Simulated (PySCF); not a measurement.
## Electronic structure of BeCl2H2 (charge +2) in real space

```xyz
5

Be   -0.7950   -0.7528    0.4317
Cl   -2.1735    0.3127   -0.5095
H    -3.2265   -0.4938   -0.4431
Cl    0.7864   -1.5478    1.3222
H     0.3463   -2.7674    1.6097
```

Geometry: PBE0-D3(BJ)/def2-SVPD.

All numbers below come from wB97M-D3(BJ)/def2-TZVPD, SCF density, gas phase (PySCF 2.14.0).

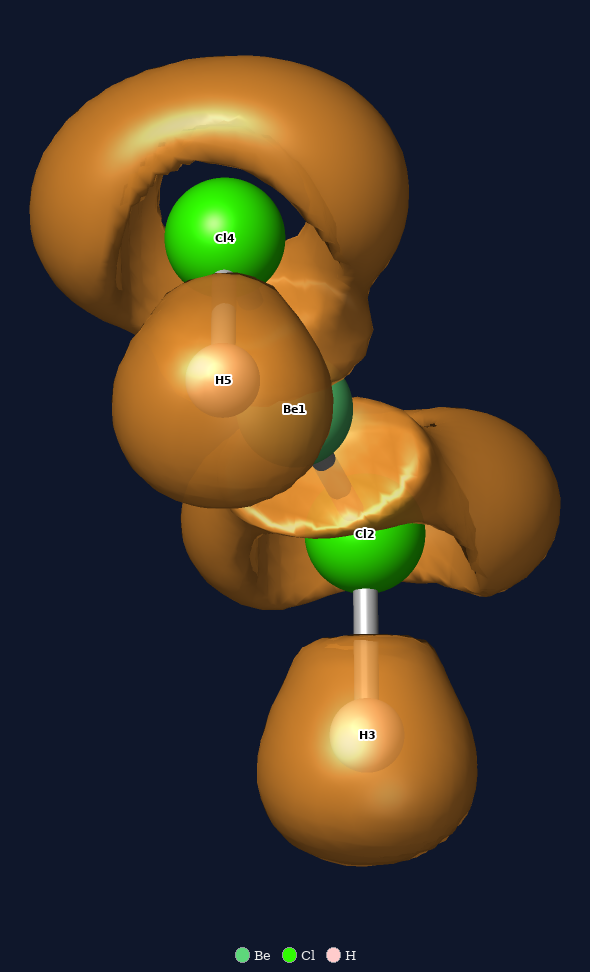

Figure 1. Isosurface of the ELF at 0.85 (orange), seen at an oblique angle. Core shells and regions of very low density are left out.

> Where are the electrons localised?

The surface consists of two regions around hydrogen nuclei and two regions wrapped around Cl (the valence shell of each).


Be–Cl (1.98 Å): the ELF peaks at about 0.90 in the valence shell of Cl, 1.0 Å from its nucleus, and is about 0.90 at the midpoint. Cl–H (1.33 Å): the ELF climbs to about 1 towards the hydrogen, as it does in any bond to H: a covalent bond by its length.

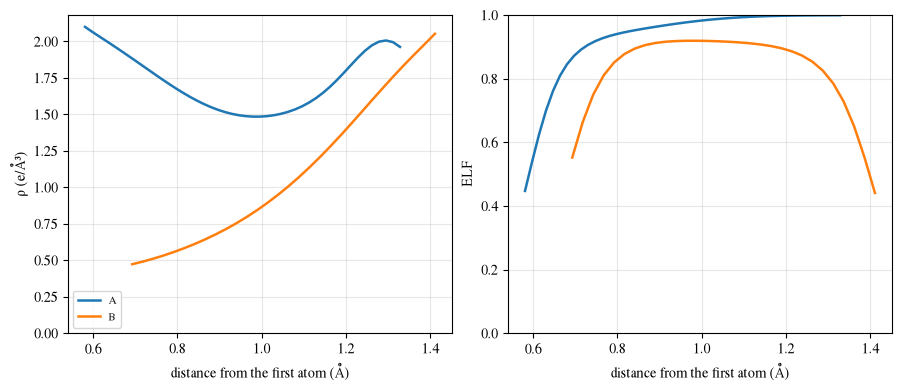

Figure 2. Electron density and electron localisation function along straight lines between neighbouring atoms. The curves leave out the atomic cores.

> Which curve belongs to which contact (Be–Cl and Cl–H)? The first atom named is at distance zero.

Curve A: Cl–H (1.33 Å): the density is about 1.9 e/Å³ at the midpoint; the ELF climbs to about 1 towards the hydrogen; an ordinary covalent bond to hydrogen. Curve B: Be–Cl (1.98 Å): ρ at the midpoint is about 0.84 e/Å³; the ELF peaks at about 0.90 in the valence shell of Cl, 1.0 Å from its nucleus, and is about 0.90 at the midpoint.

Run time: the PySCF run behind this (5 atoms in its input) took 20 s on one thread of Arm Neoverse V1, with a peak memory of 0.47 GiB. The host was shared with other jobs, which can slow a run.
